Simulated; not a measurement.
# GaO5: from a guess to a relaxed structure, part 2 of 3

Where does this trial cell of GaO5 go when cell and atoms are let free?

DFT PBE, scalar-relativistic, plane waves, PAW. The steps go on from the part before.

## (4) A loose first relaxation

input.yaml reads:

```yaml
crystal:
  lattice:
    - [4.67459656, 0.0, 0.0]
    - [-2.33729828, 4.04831937, 0.0]
    - [0.0, 0.0, 3.63088091]
  atoms:
    - { symbol: Ga, position: [0.0, 0.0, 0.0] }
    - { symbol: O, position: [0.33333333, 0.66666667, 0.0] }
    - { symbol: O, position: [0.66666667, 0.33333333, 0.0] }
    - { symbol: O, position: [0.5, 0.0, 0.5] }
    - { symbol: O, position: [0.5, 0.5, 0.5] }
    - { symbol: O, position: [0.0, 0.5, 0.5] }
basis:
  ecutwfc: 420
kpoints:
  mp_grid: { grid: [6, 6, 6] }
hamiltonian:
  xc: pbe
scf:
  occupations: { method: gaussian, width: 0.1 }
  lower_state_search: "off"
output:
  forces: true
  stress: true
  eigenvalues: true
relax:
  adjacent_minimum: "off"
  f_tol: 0.04
  max_steps: 70
  cell: { stress_tol: 0.4 }
```

On the command line:

```bash
dft run input.yaml --threads 1 --pin off --max-ram 2560MiB --backend cpu --events-out ev --progress --plain --runs-dir out
```

Output:

```text
Warning: RAYON_NUM_THREADS=1 ignored (pool sized by the plan → 1); use --threads N
Engine: dft, x86_64-unknown-linux-gnu
Pseudopotentials: kind: paw
Pseudopotential: Ga, paw, valence charge 13, recommended cutoff 420 eV (normal), Ga.paw
Pseudopotential: O, paw, valence charge 6, recommended cutoff 420 eV (normal), O.paw
Functional definition: PBE
  parameter kappa = 0.804
  parameter beta = 0.06672455060314922
  exchange = pbe_x(kappa = kappa, mu = beta*pi^2/3)
  correlation = pbe_c(beta = beta)
Crystal: 6 atoms, lattice volume = 68.712 Å³
Basis set: ecut = 420 eV, 1339 PW (Γ), exchange–correlation on 64×64×50 points (8 copies of the dense FFT grid, shifted against one another)
Bands: 28, of which v1, the nominal top of the filled ones, is band 22 counted from 1 (21 counted from 0)
Symmetry: 24 space group operations
Space group: P6/mmm (ITA 191), of the structure as read, at distance tolerance 4.1e-5 Å
k-points: 28 of 216
Non-local potential: Ga, projectors of the file, l = 0: 2, l = 1: 2, l = 2: 3, l = 3: 1
Non-local potential: O, projectors of the file, l = 0: 2, l = 1: 2, l = 2: 1
PAW form: soft (Blöchl's): semilocal exchange-correlation on the pseudo side does not see the compensation charge
PAW one-centre angular grid: Ga, 590 points (default); XC on 64 Gauss nodes
PAW one-centre angular grid: O, 110 points (default); XC on 64 Gauss nodes
Initial density: superposition of atomic densities (neutral atoms: chi_scale 0, normalization atom), corrected by the library's trained network
Initial wavefunctions: pseudopotential atomic-orbital guess
Functional: x = pbe(κ = 0.804, μ = 0.2195149727645171), c = pbe(β = 0.06672455060314922)
SCF iter   1: F=—  HF=-6598.158354 eV  |F-HF|=—  |Δ(HF+E_count)|=         —  Δρ=1.83e-2  dr2=6.94e-2  ethr=1.77e-3  ⟨swp⟩=5.6  Hψ=2884  notcnv=0
preconditioner: auto → Kerker (q_TF=auto, 2.523 Å⁻¹)  [metal: Δε(μ)=0.015 eV  Ē_g=10.722 eV  σ=0.100 eV  W_gap=0.09  n_scr=20 (ndim 8)  ℏωp=29.4 eV  f_vac=0.000  D(μ)=5.81/eV (n_scr^D=70)]
SCF iter   2: F=—  HF=-6598.144646 eV  |F-HF|=—  |Δ(HF+E_count)|=   1.37e-2  Δρ=7.06e-3  dr2=1.21e-2  ethr=1.61e-4  ⟨swp⟩=1.0  Hψ=1008  notcnv=0
SCF iter   3: F=—  HF=-6598.142140 eV  |F-HF|=—  |Δ(HF+E_count)|=   2.51e-3  Δρ=8.45e-4  dr2=4.08e-4  ethr=2.81e-5  ⟨swp⟩=1.0  Hψ=757  notcnv=0
SCF iter   4: F=—  HF=-6598.142190 eV  |F-HF|=—  |Δ(HF+E_count)|=   4.96e-5  Δρ=2.90e-4  dr2=4.73e-5  ethr=9.48e-7  ⟨swp⟩=2.4  Hψ=1153  notcnv=0
SCF iter   5: F=—  HF=-6598.142194 eV  |F-HF|=—  |Δ(HF+E_count)|=   4.15e-6  Δρ=1.31e-4  dr2=1.54e-5  ethr=1.10e-7  ⟨swp⟩=2.0  Hψ=1046  notcnv=0
SCF iter   6: F=—  HF=-6598.142191 eV  |F-HF|=—  |Δ(HF+E_count)|=   2.76e-6  Δρ=4.74e-5  dr2=2.21e-6  ethr=3.58e-8  ⟨swp⟩=2.0  Hψ=1028  notcnv=0
SCF iter   7: F=—  HF=-6598.142192 eV  |F-HF|=—  |Δ(HF+E_count)|=   4.55e-7  Δρ=1.55e-5  dr2=3.01e-7  ethr=5.13e-9  ⟨swp⟩=2.5  Hψ=1255  notcnv=0
SCF iter   8: F=-6598.142192 eV  HF=-6598.142192 eV  |F-HF|=9.92e-9  |Δ(HF+E_count)|=   4.66e-8  Δρ=5.31e-6  dr2=1.75e-8  ethr=2.33e-10  ⟨swp⟩=6.6  Hψ=2746  notcnv=0
SCF 1 converged in 8 iterations: F = -6598.142192 eV  dr2 = 1.75e-8
relax step   1: F+E_penalty+E_count = -6598.14219173 eV  Δ(F+E_penalty+E_count) = +0.000e0 eV  max|allowed force component| = 7.401e-17 eV/Å  Δτ_max = 0.0000 Å  P = -14.504 GPa  Ω = 68.712 Å³  (8 SCF iters, dr2 threshold 1.00e-7 eV, accepted)
[... from here on, the SCF cycles and remarks between the steps are left out ...]
relax step   2: F+E_penalty+E_count = -6598.78102558 eV  Δ(F+E_penalty+E_count) = -6.388e-1 eV  max|allowed force component| = 9.252e-18 eV/Å  Δτ_max = 0.0000 Å  P = -4.870 GPa  Ω = 59.850 Å³  energy of the carried Pulay correction = +5.761e-2 eV  (7 SCF iters, dr2 threshold 6.00e-7 eV, accepted)
relax step   3: F+E_penalty+E_count = -6598.95104700 eV  Δ(F+E_penalty+E_count) = -1.700e-1 eV  max|allowed force component| = 6.837e-30 eV/Å  Δτ_max = 0.0000 Å  P = +5.190 GPa  Ω = 54.707 Å³  energy of the carried Pulay correction = +9.642e-2 eV  (8 SCF iters, dr2 threshold 6.00e-7 eV, accepted)
relax step   4: F+E_penalty+E_count = -6599.17790562 eV  Δ(F+E_penalty+E_count) = -2.269e-1 eV  max|allowed force component| = 2.961e-16 eV/Å  Δτ_max = 0.0000 Å  P = +9.841 GPa  Ω = 52.834 Å³  energy of the carried Pulay correction = +1.131e-1 eV  (8 SCF iters, dr2 threshold 6.00e-7 eV, accepted)
relax step   5: F+E_penalty+E_count = -6599.53850332 eV  Δ(F+E_penalty+E_count) = -3.606e-1 eV  max|allowed force component| = 1.480e-16 eV/Å  Δτ_max = 0.0000 Å  P = +9.329 GPa  Ω = 52.692 Å³  energy of the carried Pulay correction = +1.166e-1 eV  (8 SCF iters, dr2 threshold 6.00e-7 eV, accepted)
relax step   6: F+E_penalty+E_count = -6599.89833377 eV  Δ(F+E_penalty+E_count) = -3.598e-1 eV  max|allowed force component| = 1.480e-16 eV/Å  Δτ_max = 0.0000 Å  P = +3.953 GPa  Ω = 54.135 Å³  energy of the carried Pulay correction = +1.075e-1 eV  (8 SCF iters, dr2 threshold 6.00e-7 eV, accepted)
relax step   7: F+E_penalty+E_count = -6600.37899053 eV  Δ(F+E_penalty+E_count) = -4.807e-1 eV  max|allowed force component| = 5.181e-16 eV/Å  Δτ_max = 0.0000 Å  P = +4.079 GPa  Ω = 53.555 Å³  energy of the carried Pulay correction = +1.145e-1 eV  (9 SCF iters, dr2 threshold 6.00e-7 eV, accepted)
relax step   8: F+E_penalty+E_count = -6600.84743242 eV  Δ(F+E_penalty+E_count) = -4.684e-1 eV  max|allowed force component| = 3.639e-16 eV/Å  Δτ_max = 0.0000 Å  P = +4.938 GPa  Ω = 52.668 Å³  energy of the carried Pulay correction = +1.239e-1 eV  (8 SCF iters, dr2 threshold 6.00e-7 eV, accepted)
relax step   9: F+E_penalty+E_count = -6601.07657698 eV  Δ(F+E_penalty+E_count) = -2.291e-1 eV  max|allowed force component| = 6.168e-17 eV/Å  Δτ_max = 0.0000 Å  P = +4.098 GPa  Ω = 52.511 Å³  energy of the carried Pulay correction = +1.276e-1 eV  (8 SCF iters, dr2 threshold 6.00e-7 eV, accepted)
relax step  10: F+E_penalty+E_count = -6601.08350121 eV  Δ(F+E_penalty+E_count) = -6.924e-3 eV  max|allowed force component| = 8.758e-16 eV/Å  Δτ_max = 0.0000 Å  P = -0.614 GPa  Ω = 53.497 Å³  energy of the carried Pulay correction = +1.207e-1 eV  (8 SCF iters, dr2 threshold 6.00e-7 eV, accepted)
relax step  11: F+E_penalty+E_count = -6601.08534508 eV  Δ(F+E_penalty+E_count) = -1.844e-3 eV  max|allowed force component| = 2.961e-16 eV/Å  Δτ_max = 0.0000 Å  P = +0.035 GPa  Ω = 53.370 Å³  energy of the carried Pulay correction = +1.215e-1 eV  (6 SCF iters, dr2 threshold 6.00e-7 eV, accepted)
relax step  12: F+E_penalty+E_count = -6601.80936125 eV  Δ(F+E_penalty+E_count) = -7.240e-1 eV  max|allowed force component| = 4.009e-16 eV/Å  Δτ_max = 0.0000 Å  P = +11.224 GPa  Ω = 53.370 Å³  stress off target by 3.32e1 GPa  SCF on the basis re-selected at this cell (its energy is not comparable with the rows above)  (9 SCF iters)
relax step  13: F+E_penalty+E_count = -6602.16096227 eV  Δ(F+E_penalty+E_count) = -3.516e-1 eV  max|allowed force component| = 2.961e-16 eV/Å  Δτ_max = 0.0000 Å  P = +8.107 GPa  Ω = 55.055 Å³  energy of the carried Pulay correction = -1.828e-2 eV  (7 SCF iters, dr2 threshold 6.00e-7 eV, accepted)
relax step  14: F+E_penalty+E_count = -6602.39250981 eV  Δ(F+E_penalty+E_count) = -2.315e-1 eV  max|allowed force component| = 2.961e-16 eV/Å  Δτ_max = 0.0000 Å  P = +5.079 GPa  Ω = 56.819 Å³  energy of the carried Pulay correction = -3.662e-2 eV  (7 SCF iters, dr2 threshold 6.00e-7 eV, accepted)
relax step  15: F+E_penalty+E_count = -6602.52330810 eV  Δ(F+E_penalty+E_count) = -1.308e-1 eV  max|allowed force component| = 6.538e-16 eV/Å  Δτ_max = 0.0000 Å  P = +2.798 GPa  Ω = 58.436 Å³  energy of the carried Pulay correction = -5.389e-2 eV  (7 SCF iters, dr2 threshold 6.00e-7 eV, accepted)
relax step  16: F+E_penalty+E_count = -6602.54973846 eV  Δ(F+E_penalty+E_count) = -2.643e-2 eV  max|allowed force component| = 1.850e-16 eV/Å  Δτ_max = 0.0000 Å  P = +0.399 GPa  Ω = 59.973 Å³  energy of the carried Pulay correction = -6.993e-2 eV  (7 SCF iters, dr2 threshold 6.00e-7 eV, accepted)
relax step  17: F+E_penalty+E_count = -6602.55012522 eV  Δ(F+E_penalty+E_count) = -3.868e-4 eV  max|allowed force component| = 4.009e-16 eV/Å  Δτ_max = 0.0000 Å  P = +0.014 GPa  Ω = 60.035 Å³  energy of the carried Pulay correction = -6.995e-2 eV  (5 SCF iters, dr2 threshold 6.00e-7 eV, accepted)
relax step  18: F+E_penalty+E_count = -6602.82788963 eV  Δ(F+E_penalty+E_count) = -2.778e-1 eV  max|allowed force component| = 4.009e-16 eV/Å  Δτ_max = 0.0000 Å  P = +5.028 GPa  Ω = 60.035 Å³  stress off target by 1.16e1 GPa  SCF on the basis re-selected at this cell (its energy is not comparable with the rows above)  (8 SCF iters)
relax step  19: F+E_penalty+E_count = -6602.93055065 eV  Δ(F+E_penalty+E_count) = -1.027e-1 eV  max|allowed force component| = 2.529e-16 eV/Å  Δτ_max = 0.0000 Å  P = +3.179 GPa  Ω = 62.178 Å³  energy of the carried Pulay correction = -1.925e-2 eV  (7 SCF iters, dr2 threshold 6.00e-7 eV, accepted)
relax step  20: F+E_penalty+E_count = -6602.97542087 eV  Δ(F+E_penalty+E_count) = -4.487e-2 eV  max|allowed force component| = 6.168e-16 eV/Å  Δτ_max = 0.0000 Å  P = +1.312 GPa  Ω = 64.359 Å³  energy of the carried Pulay correction = -4.373e-2 eV  (7 SCF iters, dr2 threshold 6.00e-7 eV, accepted)
relax step  21: F+E_penalty+E_count = -6602.96963476 eV  Δ(F+E_penalty+E_count) = +5.786e-3 eV  max|allowed force component| = 3.269e-16 eV/Å  Δτ_max = 0.0000 Å  P = -0.007 GPa  Ω = 66.299 Å³  energy of the carried Pulay correction = -7.106e-2 eV  (7 SCF iters, dr2 threshold 6.00e-7 eV, accepted)
relax step  22: F+E_penalty+E_count = -6603.09778000 eV  Δ(F+E_penalty+E_count) = -1.281e-1 eV  max|allowed force component| = 2.591e-16 eV/Å  Δτ_max = 0.0000 Å  P = +1.217 GPa  Ω = 66.299 Å³  stress off target by 3.93e0 GPa  SCF on the basis re-selected at this cell (its energy is not comparable with the rows above)  (8 SCF iters)
relax step  23: F+E_penalty+E_count = -6603.11821351 eV  Δ(F+E_penalty+E_count) = -2.043e-2 eV  max|allowed force component| = 6.661e-16 eV/Å  Δτ_max = 0.0000 Å  P = +0.674 GPa  Ω = 68.263 Å³  energy of the carried Pulay correction = -1.629e-2 eV  (7 SCF iters, dr2 threshold 6.00e-7 eV, accepted)
relax step  24: F+E_penalty+E_count = -6603.11049627 eV  Δ(F+E_penalty+E_count) = +7.717e-3 eV  max|allowed force component| = 1.850e-16 eV/Å  Δτ_max = 0.0000 Å  P = -0.009 GPa  Ω = 70.232 Å³  energy of the carried Pulay correction = -3.577e-2 eV  (7 SCF iters, dr2 threshold 6.00e-7 eV, accepted)
relax step  25: F+E_penalty+E_count = -6603.16274950 eV  Δ(F+E_penalty+E_count) = -5.225e-2 eV  max|allowed force component| = 4.441e-16 eV/Å  Δτ_max = 0.0000 Å  P = +0.464 GPa  Ω = 70.232 Å³  stress off target by 1.55e0 GPa  SCF on the basis re-selected at this cell (its energy is not comparable with the rows above)  (7 SCF iters)
relax step  26: F+E_penalty+E_count = -6603.16136397 eV  Δ(F+E_penalty+E_count) = +1.386e-3 eV  max|allowed force component| = 3.207e-16 eV/Å  Δτ_max = 0.0000 Å  P = +0.183 GPa  Ω = 71.766 Å³  energy of the carried Pulay correction = -1.153e-2 eV  (6 SCF iters, dr2 threshold 6.00e-7 eV, accepted)
relax step  27: F+E_penalty+E_count = -6603.15559522 eV  Δ(F+E_penalty+E_count) = +5.769e-3 eV  max|allowed force component| = 6.168e-16 eV/Å  Δτ_max = 0.0000 Å  P = -0.010 GPa  Ω = 72.634 Å³  energy of the carried Pulay correction = -1.878e-2 eV  (6 SCF iters, dr2 threshold 6.00e-7 eV, accepted)
relax step  28: F+E_penalty+E_count = -6603.17900044 eV  Δ(F+E_penalty+E_count) = -2.341e-2 eV  max|allowed force component| = 3.331e-16 eV/Å  Δτ_max = 0.0000 Å  P = +0.176 GPa  Ω = 72.634 Å³  stress off target by 6.52e-1 GPa  SCF on the basis re-selected at this cell (its energy is not comparable with the rows above)  (7 SCF iters)
relax step  29: F+E_penalty+E_count = -6603.17437148 eV  Δ(F+E_penalty+E_count) = +4.629e-3 eV  max|allowed force component| = 2.961e-16 eV/Å  Δτ_max = 0.0000 Å  P = +0.048 GPa  Ω = 73.657 Å³  energy of the carried Pulay correction = -7.180e-3 eV  (6 SCF iters, dr2 threshold 6.00e-7 eV, accepted)
relax step  30: F+E_penalty+E_count = -6603.18245156 eV  Δ(F+E_penalty+E_count) = -8.080e-3 eV  max|allowed force component| = 2.961e-16 eV/Å  Δτ_max = 0.0000 Å  P = +0.109 GPa  Ω = 73.657 Å³  stress off target by 3.63e-1 GPa  SCF on the basis re-selected at this cell (its energy is not comparable with the rows above)  (5 SCF iters)
basis re-selected at this cell: Δ(F+E_penalty+E_count) = -8.080e-3 eV, ΔP = +0.060 GPa vs the last step (what re-selecting the basis moved, of the pressure what is left beyond the Pulay correction that the steps carried, after the strain that the cell walked since its last selection, with what the two solves' SCF thresholds leave and, on support functions, any second-order correction that the steps lacked; it is no measure of the basis error at this ecutwfc). This SCF's stress stands 3.63e-1 GPa from its target on what of the cell is left free (relax.cell.stress_tol is 4.00e-1 GPa) and its largest allowed force component is 2.96e-16 eV/Å (relax.f_tol is 4.00e-2 eV/Å): within both
SCF converged after 5 iterations
Free energy (F): -6603.182452 eV
Harris-Foulkes:  -6603.182452 eV  (|F-HF|=1.82e-9)
Internal energy: -6603.138273 eV  (E = F + TS)
E sigma→0 (E₀):  -6603.160362 eV
Entropy (-TS):   -0.044178 eV (-7.363 meV/atom)
Fermi energy:    3.488901 eV
--- Per-component energies (eV) ---
  E_band       = -241.432950
  E_kinetic    = 963.850846
  E_local      = -4185.430178  (includes V_loc(G=0)·N_el)
  E_nonlocal   = 672.771425
  E_hartree    = 1708.551646
  E_xc         = -428.110285
  E_vxc        = -515.798273  (∫ρ·V_xc dr)
  E_paw        = -2778.595522  (= ΣΔE_a)
  E_vpaw       = -593.939294  (= ΣTr[D̂ρ^β])
  E_aug_tail   = 0.010904  (compensation charges beyond the density's cutoff)
  E_ewald      = -2556.187108
  E_smearing   = -0.044178  (= −TS)
  E_closure    = -0.000000  (closes the sum)
  Σ components = -6603.182452   (vs F -6603.182452, Δ=0.00e0)
--- Forces (eV/Å), atoms counted from 1 ---
  atom   1  Ga     0.00000000     0.00000000     0.00000000
  atom   2  O      0.00000000    -0.00000000     0.00000000
  atom   3  O      0.00000000     0.00000000     0.00000000
  atom   4  O      0.00000000     0.00000000     0.00000000
  atom   5  O     -0.00000000    -0.00000000     0.00000000
  atom   6  O      0.00000000     0.00000000     0.00000000
  max |Σ_I F_I| component: 7.40e-17 eV/Å
--- Stress (GPa, compression-positive) ---
       -0.018919      -0.000000       0.000000
        0.000000      -0.018919       0.000000
        0.000000       0.000000       0.363433
  P = ⅓ Tr σ = 0.1085 GPa (1.085 kbar)
--- Band table (eV; the first three rows and the last of 28) ---
  k-point 0: bands = ["-17.9921", "-16.4278", "-11.6115", "-11.1244", "-11.1244", "-11.0607", "-11.0607", "-10.9625", "-10.9113", "-10.9113", "-5.4281", "-1.7066", "-1.5021", "-1.5021", "-0.7507", "-0.7507", "0.1002", "1.4444", "1.4444", "3.3620", "3.5750", "3.5750", "3.7305", "6.9832", "8.2726", "8.2726", "9.8304", "11.9345"]
[... 3 lines left out ...]
--- Relaxed structure (24 steps of the walk, 24 accepted, 6 SCFs on fresh bases) ---
  F+E_penalty+E_count = -6603.18245156 eV   max|allowed force component| = 2.961e-16 eV/Å   (the final SCF, on the basis selected at the relaxed cell)
  cell:  # Å, volume = 73.6573 Å³
    - [3.619017630055354, -4.54553448408337e-33, 0.0]
    - [-1.809508815027677, 3.134161204371691, 0.0]
    - [0.0, 0.0, 6.493872692482147]
  atoms:
    - { symbol: Ga, position: [-9.995209503877522e-35, -3.3589333773059066e-33, 0.0] }
    - { symbol: O, position: [0.3333333333333333, 0.6666666666666666, 0.0] }
    - { symbol: O, position: [0.6666666666666665, 0.3333333333333333, 0.0] }
    - { symbol: O, position: [0.5, 1.020560391376137e-33, 0.5] }
    - { symbol: O, position: [0.5, 0.5, 0.5] }
    - { symbol: O, position: [0.0, 0.5, 0.5] }
```

It took 3.7 min on 1 thread of Intel Xeon at 2.50GHz (Skylake/Cascade Lake), shared host; peak memory 0.39 GiB.

The steps of the relaxation:

```csv
step,energy from step 1 (eV/cell),largest force component (eV/Å),pressure (GPa),volume (Å³)
1,0.0000,0.0000,-14.50,68.71
2,-0.6388,0.0000,-4.87,59.85
3,-0.8089,0.0000,5.19,54.71
4,-1.0357,0.0000,9.84,52.83
5,-1.3963,0.0000,9.33,52.69
6,-1.7561,0.0000,3.95,54.13
7,-2.2368,0.0000,4.08,53.55
8,-2.7052,0.0000,4.94,52.67
9,-2.9344,0.0000,4.10,52.51
10,-2.9413,0.0000,-0.61,53.50
11,-2.9432,0.0000,0.04,53.37
12,-3.6672,0.0000,11.22,53.37
13,-4.0188,0.0000,8.11,55.05
14,-4.2503,0.0000,5.08,56.82
15,-4.3811,0.0000,2.80,58.44
16,-4.4075,0.0000,0.40,59.97
17,-4.4079,0.0000,0.01,60.04
18,-4.6857,0.0000,5.03,60.04
19,-4.7884,0.0000,3.18,62.18
20,-4.8332,0.0000,1.31,64.36
21,-4.8274,0.0000,-0.01,66.30
22,-4.9556,0.0000,1.22,66.30
23,-4.9760,0.0000,0.67,68.26
24,-4.9683,0.0000,-0.01,70.23
25,-5.0206,0.0000,0.46,70.23
26,-5.0192,0.0000,0.18,71.77
27,-5.0134,0.0000,-0.01,72.63
28,-5.0368,0.0000,0.18,72.63
29,-5.0322,0.0000,0.05,73.66
30,-5.0403,0.0000,0.11,73.66
```

Step 1 is the start. Steps 12, 18, 22, 25, 28, 30 each repeat the geometry before them on a plane-wave basis chosen anew, so the energy can jump there without any move. The walk judges its steps with a correction for the finite basis (Pulay term) that this column leaves out, so accepted steps can climb here and lower ones be refused.

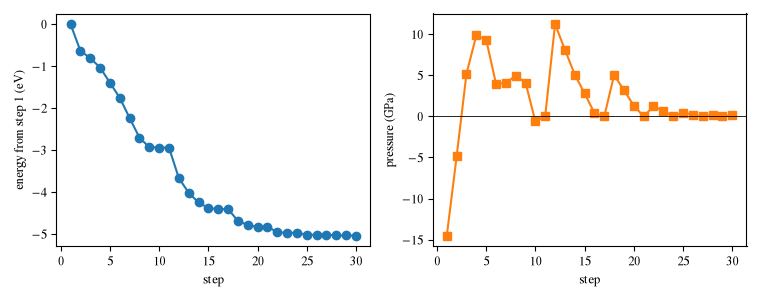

Energy and pressure along the relaxation.

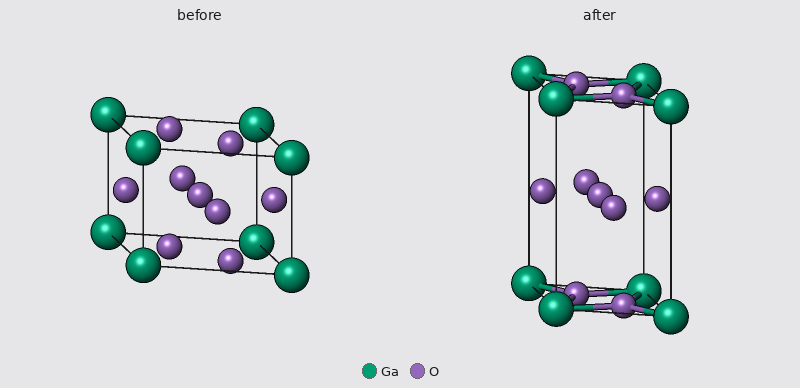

Before and after, at one scale.

|  | before | after | change |
| --- | --- | --- | --- |
| a (Å) | 4.675 | 3.619 | -22.6 % |
| b (Å) | 4.675 | 3.619 | -22.6 % |
| c (Å) | 3.631 | 6.494 | +78.9 % |
| volume (Å³/atom) | 11.45 | 12.28 | +7.2 % |
| shortest distance (Å) | 2.262 | 1.810 | -20.0 % |
| space group (0.01 Å) | P6/mmm | P6/mmm | same |

The run keeps the 24 symmetry operations of the start, so it could not have lowered the symmetry.

## (5) Spin check on a coarse mesh

input.yaml reads:

```yaml
crystal:
  lattice:
    - [3.6190176301, 0.0, 0.0]
    - [-1.809508815, 3.1341612044, 0.0]
    - [0.0, 0.0, 6.4938726925]
  atoms:
    - { symbol: Ga, position: [0.0, 0.0, 0.0] }
    - { symbol: O, position: [0.3333333333, 0.6666666667, 0.0], spin: 1.0 }
    - { symbol: O, position: [0.6666666667, 0.3333333333, 0.0], spin: 1.0 }
    - { symbol: O, position: [0.5, 0.0, 0.5], spin: 1.0 }
    - { symbol: O, position: [0.5, 0.5, 0.5], spin: 1.0 }
    - { symbol: O, position: [0.0, 0.5, 0.5], spin: 1.0 }
basis:
  ecutwfc: 420
kpoints:
  mp_grid: { grid: [6, 6, 4] }
hamiltonian:
  xc: pbe
scf:
  occupations: { method: gaussian, width: 0.1 }
  lower_state_search: "off"
output:
  forces: true
  stress: true
  eigenvalues: true
  populations: true
magnetization:
  spin_polarized: true
```

On the command line:

```bash
dft run input.yaml --threads 1 --pin off --max-ram 2560MiB --backend cpu --events-out ev --progress --plain --runs-dir out
```

Output (excerpt; [...] marks lines left out):

```text
[...]
SCF converged after 20 iterations
Magnetization: 1.0234 μB (22.0117 up, 20.9883 down)
Absolute magnetization: 1.0780 μB (∫|ρ↑−ρ↓|, with the PAW one-centre terms)
Spin contamination: 0.0020 ħ² per cell (⟨S²⟩ above its minimum at these occupations)
[...]
        0.000000       0.195317       0.000000
        0.000000       0.000000       0.801496
  P = ⅓ Tr σ = 0.3974 GPa (3.974 kbar)
--- Band table (eV; the first three rows and the last of 42) ---
[...]
--- Löwdin populations: 6 sites ---
  site symbol       q [e]    m [muB]
     0     Ga     11.9043    -0.0237
     1      O      6.4177     0.1434
     2      O      6.4177     0.1434
     3      O      6.0440     0.2537
     4      O      6.0440     0.2537
     5      O      6.0440     0.2537
  spilling = 0.002983 (of n_electrons = 43.000000)
```

Wall time 21 s (1 thread of Intel Xeon at 2.50GHz (Skylake/Cascade Lake), shared host); peak memory 0.4 GiB.

Site by site:

```csv
atom,moment in the atom's sphere (μB),Löwdin electrons
Ga1,0.00,11.90
O2,0.13,6.42
O3,0.13,6.42
O4,0.22,6.04
O5,0.22,6.04
O6,0.22,6.04
```

The same cell is solved with trial moments on O. The largest site moment that stays is 0.22 μB and the cell's total 1.02 μB. The workflow keeps spin only above 0.25 μB on a site, so the next run goes without spin, although a moment survived, so a magnetic state may lie a little lower.

(Continued in part 3 of 3.)
